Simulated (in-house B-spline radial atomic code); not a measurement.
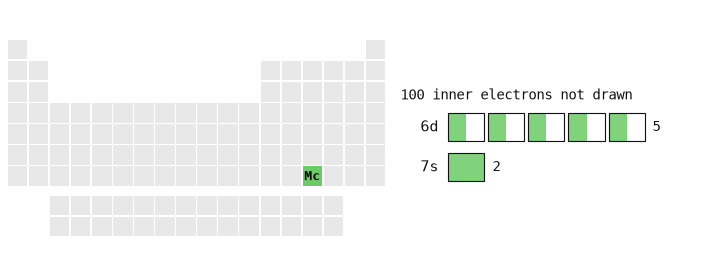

Left, the place of moscovium in the periodic table; right, the outer shells as the input fills them: a box for each of the 2l + 1 orbitals, shaded by the share of the shell that is filled, with the electron count at the right.

## RPA and GW calculation, with input and output: Mc⁸⁺

Mc⁸⁺, configuration [Rn] 5f14 6d5 7s2. Level asked for: RPA, second-order and SOSEX correlation energies and G0W0 (contour deformation) on a scalar-relativistic (spin-free one-electron X2C) mean field, all electrons, B-spline basis (in-house B-spline radial atomic code).

Input file:
```
Z = 115
electrons = 107.0
configuration = [Rn] 5f14 6d5 7s2
hamiltonian = x2c
method = lda,vwn
lmax = 9
frozen_shells = 14
rms_radius = 6.103572572549927
spin_polarised = True
box_radius = 7.7
intervals = 65
```

Hardware: 1 thread of Arm Neoverse V1, 24 GiB of memory available, shared host.

Launched within a batch (the task file carries these settings):
```bash
python <driver script> task.json out
```

The program writes its results to a structured record and prints no log; tables and figures of this report are taken from that record.

What the run reported:

- outcome: refused by the program

Diagnosis:

The program refused the input; the driver noted: an empty level lies below or at an occupied one.

Timing: the calculation behind this lasted 0.3 s of wall time on one thread of Arm Neoverse V1. The machine was shared, so the time is rough.
